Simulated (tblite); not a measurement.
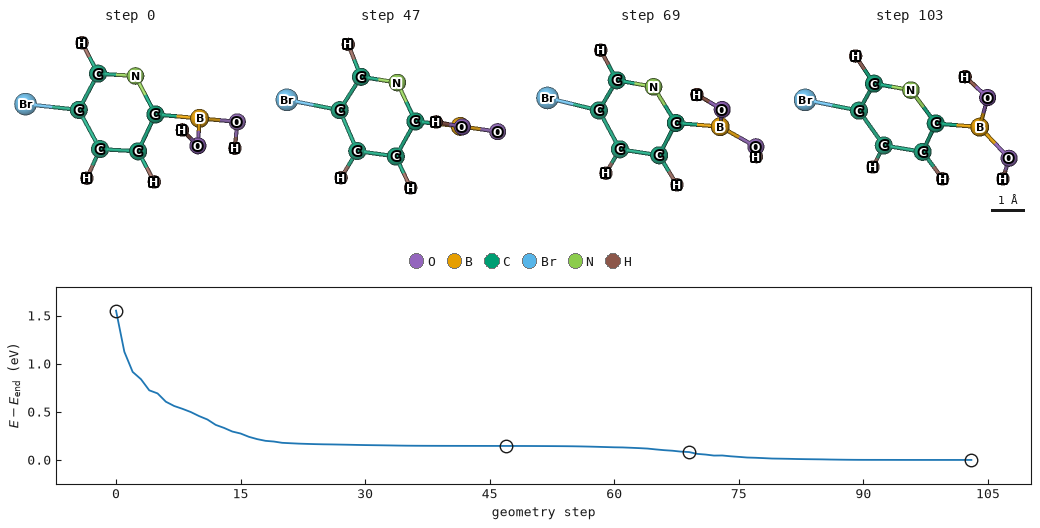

Frames of a relaxation of C$_{5}$H$_{5}$BBrNO$_{2}$, marked on the history of the run. A ball-and-stick model, seen at a tilt.

Method: GFN2-xTB geometry optimisation, gas phase (tblite). 

What happens along the run?

An H atom moves most after the best rigid fit: 1.84 Å. By element the largest moves are H 1.84 Å, O 1.54 Å, N 0.64 Å, C 0.62 Å, B 0.28 Å, Br 0.23 Å. Among the contacts that change: B–O 1.468 → 1.348 Å, C–N 1.349 → 1.315 Å, H–O 0.987 → 0.955 Å, B–C 1.582 → 1.607 Å. Among the angles between lasting bonds that change: O–B–C 114.2° → 123.5°, B–O–H 109.1° → 117.0°, B–C–C 117.9° → 125.2°. Over 103 geometry steps the energy falls by 1.552 eV. From step 0 to 47: an O atom moves most (0.63 Å), energy −1.406 eV. From step 47 to 69: an H atom moves most (0.92 Å), energy −0.064 eV. From step 69 to 103: an H atom moves most (0.89 Å), energy −0.082 eV.

```tsv
step	E − E(0), eV
0	0.0000
1	-0.4275
2	-0.6366
3	-0.7127
4	-0.8283
5	-0.8604
6	-0.9467
7	-0.9913
8	-1.0208
9	-1.0539
10	-1.0960
15	-1.2773
20	-1.3739
25	-1.3895
30	-1.3974
34	-1.4025
39	-1.4054
44	-1.4061
49	-1.4068
54	-1.4091
59	-1.4181
64	-1.4337
69	-1.4701
74	-1.5139
79	-1.5374
83	-1.5438
88	-1.5499
93	-1.5514
98	-1.5519
103	-1.5520
```

The GFN2-xTB geometry optimisation behind this (15 atoms in its input) needed 1.4 s of wall time on one thread of Arm Neoverse N1, with a peak memory of 0.18 GiB. The host was shared with other jobs, which can slow a run.
